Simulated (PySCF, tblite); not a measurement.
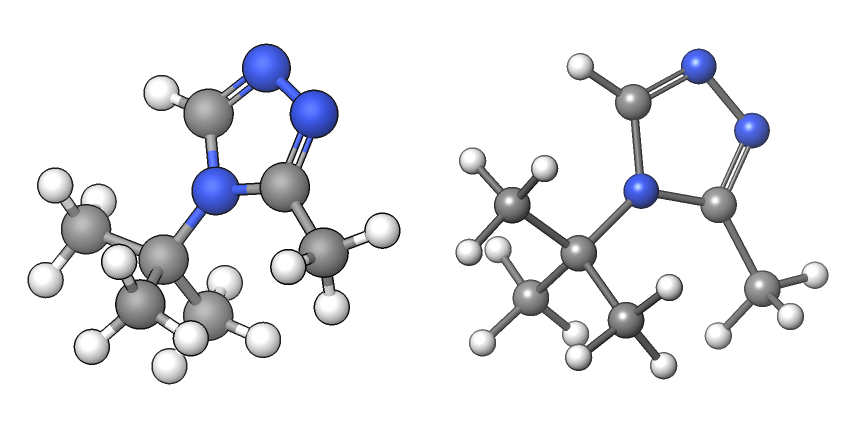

Two views of one molecule. Colours: carbon grey, nitrogen blue, hydrogen white.

Computed geometry: GFN2-xTB optimisation. A GFN2-xTB frequency run at this geometry shows a minimum.

What does the picture show?

The molecule is C₇H₁₃N₃. Its SMILES string is `Cc1nncn1C(C)(C)C`. Independent rings (smallest set): 1 of 5 members, 1 of them aromatic. This geometry has C1 symmetry. Coordination: 5 C tetrahedral; 2 C trigonal planar; 2 N bent; 1 N trigonal planar.

The parts below concern this one geometry. Atoms keep their numbers from picture to picture.

### Geometry

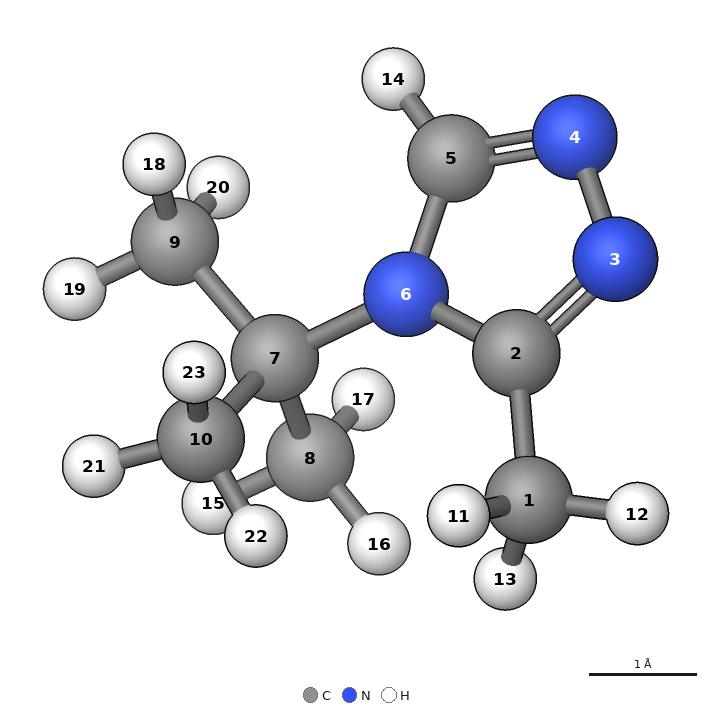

The atoms are numbered. A GFN2-xTB frequency run at this geometry shows a minimum.

List the bonds and their lengths. Leave out bonds to hydrogen.

| bond | length (Å) | order |
| --- | --- | --- |
| C1–C2 | 1.483 | single |
| C2–N3 | 1.302 | aromatic |
| C2–N6 | 1.377 | aromatic |
| N3–N4 | 1.341 | aromatic |
| N4–C5 | 1.295 | aromatic |
| C5–N6 | 1.367 | aromatic |
| N6–C7 | 1.461 | single |
| C7–C8 | 1.533 | single |
| C7–C9 | 1.532 | single |
| C7–C10 | 1.533 | single |

### Electronic properties

A GFN2-xTB frequency run at this geometry shows a minimum. Properties computed with PBE0/pcSseg-1, gas phase (PySCF 2.14.0).

**Give the HOMO–LUMO gap at this level.**

7.50 eV.

**What is the HOMO energy (Kohn–Sham orbital)?**

−6.89 eV.

**Estimate the dipole moment.**

6.55 D.

### NMR shielding

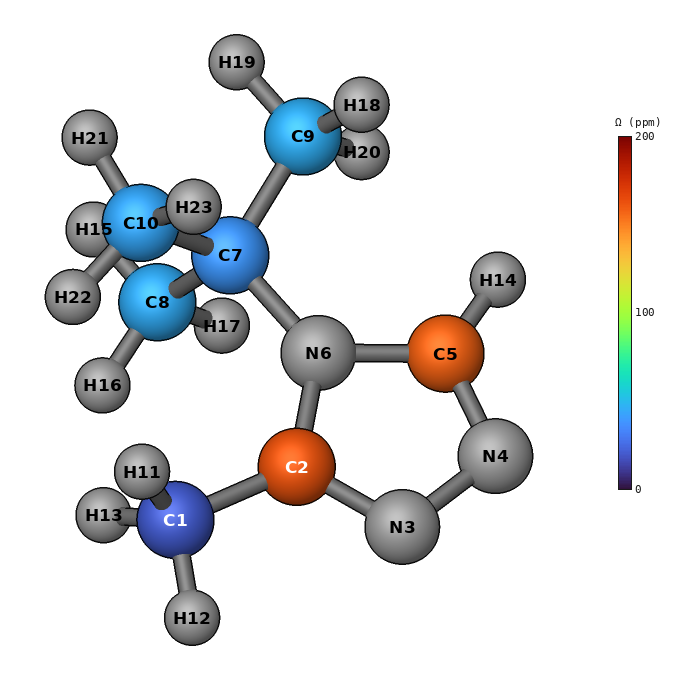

The C atoms are coloured by the span of their shielding tensor. A GFN2-xTB frequency run at this geometry shows a minimum. Level of theory: GIAO PBE0/pcSseg-1 NMR shielding, non-relativistic, gas phase (PySCF 2.14.0). Principal shieldings σ11 ≤ σ22 ≤ σ33, span Ω = σ33 − σ11, skew κ = 3(σiso − σ22)/Ω.

Give the shielding tensors of the C atoms.

```
atom    σ11    σ22    σ33   σiso      Ω      κ
  C1  161.1  165.3  182.6  169.7   21.5   0.60
  C2  −53.5   49.6  107.6   34.6  161.0  −0.28
  C5  −49.9   71.6  107.8   43.1  157.7  −0.54
  C7  118.7  124.1  157.9  133.6   39.1   0.73
  C8  138.0  144.0  184.1  155.4   46.1   0.74
  C9  135.6  144.3  182.1  154.0   46.5   0.63
 C10  138.8  145.4  183.2  155.8   44.4   0.70
```

Shieldings and span in ppm.

### Charges

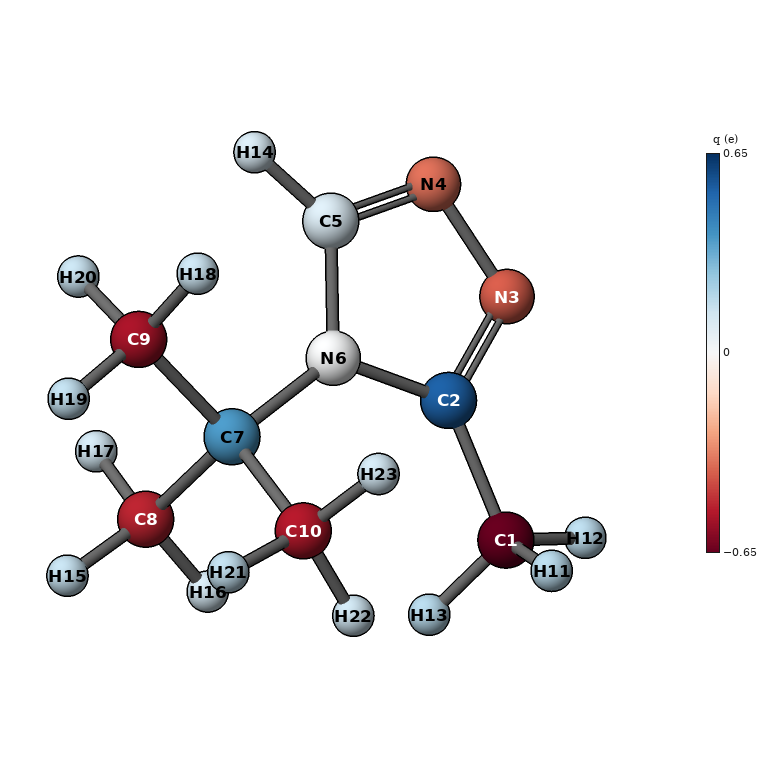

Atoms are coloured by their ESP-fitted charges. A GFN2-xTB frequency run at this geometry shows a minimum. Properties computed with PBE0/pcSseg-1, gas phase (PySCF 2.14.0).

Give the ESP-fitted charges atom by atom.

```tsv
atom	value (e)
C1	−0.65
C2	0.53
N3	−0.40
N4	−0.36
C5	0.10
N6	0.01
C7	0.37
C8	−0.49
C9	−0.54
C10	−0.51
H11	0.18
H12	0.18
H13	0.19
H14	0.11
H15	0.16
H16	0.12
H17	0.13
H18	0.14
H19	0.16
H20	0.15
H21	0.16
H22	0.13
H23	0.13
```

Run time: one of the runs behind this, the PBE0/pcSseg-1 NMR shielding run (23 atoms in its input), took 52 s (wall time) on one thread (processor not recorded).
